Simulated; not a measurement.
# 40B₂O₃–36SiO₂–24BaO (mol %) glass: pair distribution functions

A 40B₂O₃–36SiO₂–24BaO (mol %) glass at 3.35 g/cm³. 89 atoms were held at 2800 K for 0.75 ps with the machine-learned potential MACE-MP-0b2 and cooled to 300 K within 5 ps, a quench that leaves the atoms little time to order. After that the atoms were relaxed with LDA in the fixed cell. The density was set from the start. g(r) compares the number of pairs at each distance with that of a uniform spread of atoms; distances are smeared by 0.07 Å. Other pairs aren't drawn.

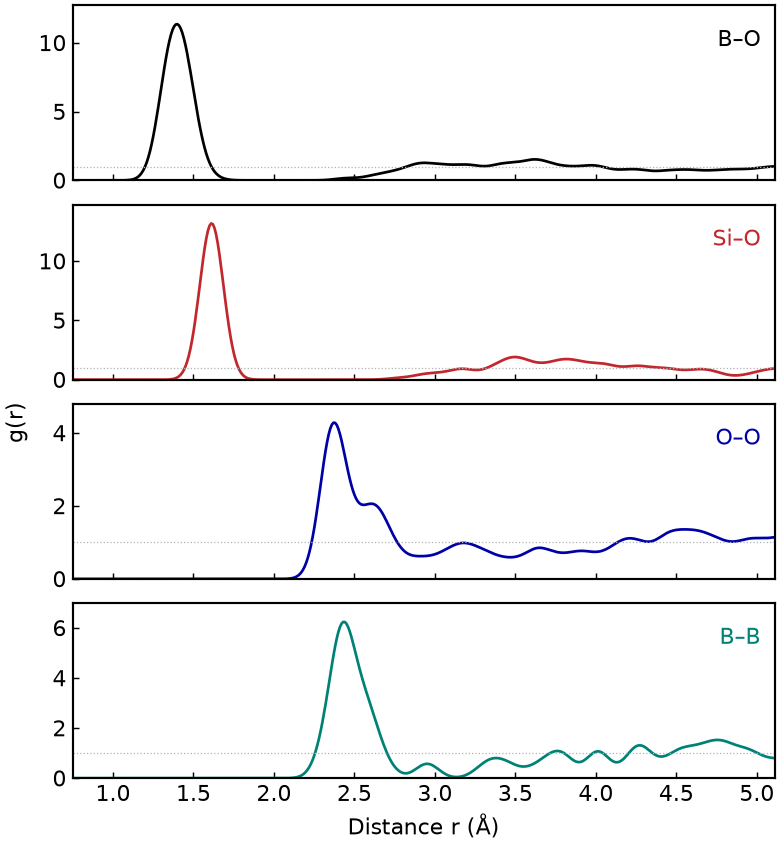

The B–O bonds average 1.41 Å, with a spread of 0.06 Å, and no B–O pair lies between 1.62 and 2.45 Å, so neighbours can be counted without a choice of cutoff: 3.40 for each B atom on average. The Si–O bonds average 1.62 Å, with a spread of 0.02 Å, and no Si–O pair lies between 1.67 and 2.77 Å, so neighbours can be counted without a choice of cutoff: every Si atom has four. Beyond 5.1 Å, half the width of the box, the cell's own copies would show.

Unless a measurement is named, the values are calculated.

The run (relaxation of atoms, LDA, Ba6Si9B20O54, 89 atoms, k-mesh 1×1×1, cutoff 420 eV) took 4.4 min on 4 threads of Arm Neoverse V1, shared host.
